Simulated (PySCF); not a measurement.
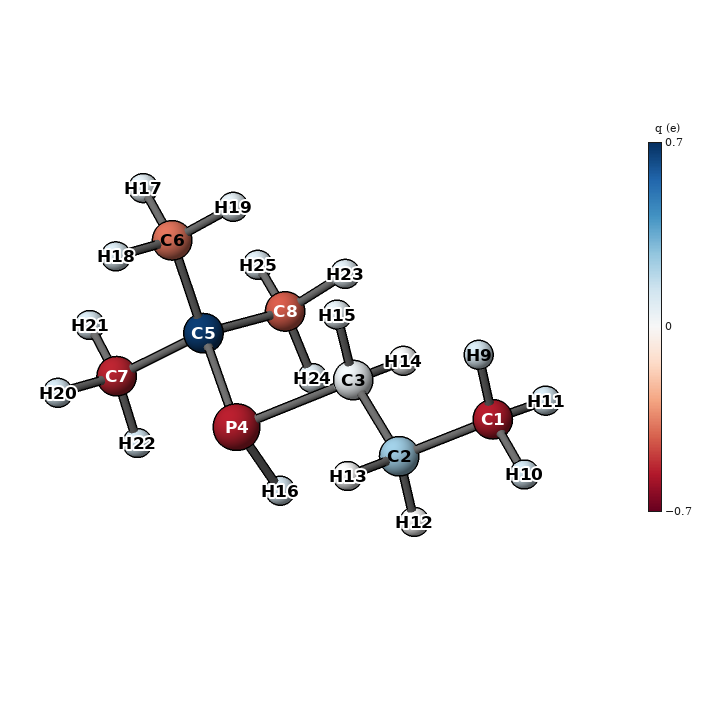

Atoms are coloured by their ESP-fitted charges. Computed geometry: GFN2-xTB optimisation. No frequency run is at hand to confirm it as a minimum. Properties computed with PBE0/pcSseg-1, gas phase (PySCF 2.14.0).

Question: Which atom carries the highest charge (most positive or least negative)?

Answer: C5 (0.66 e).

Question: And the lowest?

Answer: C1 (−0.55 e).

List the ESP-fitted charges.

```csv
atom,value (e)
C1,−0.55
C2,0.25
C3,0.03
P4,−0.54
C5,0.66
C6,−0.38
C7,−0.53
C8,−0.42
H9,0.12
H10,0.13
H11,0.13
H12,−0.01
H13,0.00
H14,0.01
H15,0.07
H16,0.12
H17,0.08
H18,0.11
H19,0.07
H20,0.13
H21,0.11
H22,0.14
H23,0.09
H24,0.08
H25,0.09
```

The geometry is semi-empirical. Around P such bond lengths and angles can be off by a tenth of an ångström or more and by several degrees, and values that hang on the shape move with them.

Cost: the PBE0/pcSseg-1 NMR shielding run behind this (25 atoms in its input) took 80 s (wall time) on one thread of Arm Neoverse N1, with a peak memory of 1.1 GiB. The host was shared with other jobs.
